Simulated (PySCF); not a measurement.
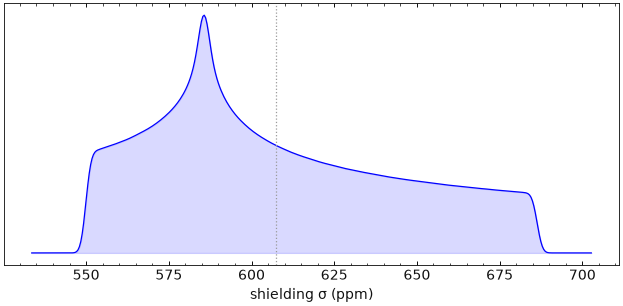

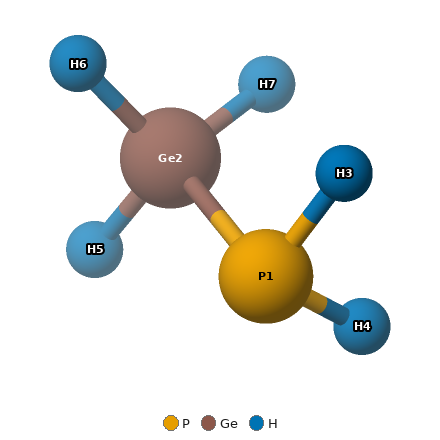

Static powder pattern (³¹P) from GIAO shielding tensors of GePH₅ (GeH3PH2), SMILES [PH2][GeH3], singlet, PBE0/pcSseg-1 (IEF-PCM chloroform) in PySCF 2.14.0, at a PBE0-D3(BJ)/def2-SVP geometry (no frequency check); absolute shielding, one fixed geometry of the isolated molecule without any motion, no dipolar terms. The dotted line is the isotropic value; skew is 3(σiso − σ22)/span.

The pattern belongs to P1. Give the principal values, span and skew.

Answer. P1: σ11, σ22, σ33 = 550, 586, 686 ppm, isotropic 607, span 136 ppm, skew 0.48.

Note: relativity, spin-orbit coupling included, is left out, which matters for Ge nuclei and their neighbours.

Cost: the PBE0/pcSseg-1 NMR shielding run behind this (7 atoms in its input) took 4.3 s of wall time on one thread of Arm Neoverse V1, with a peak memory of 0.51 GiB. The host was shared with other jobs.
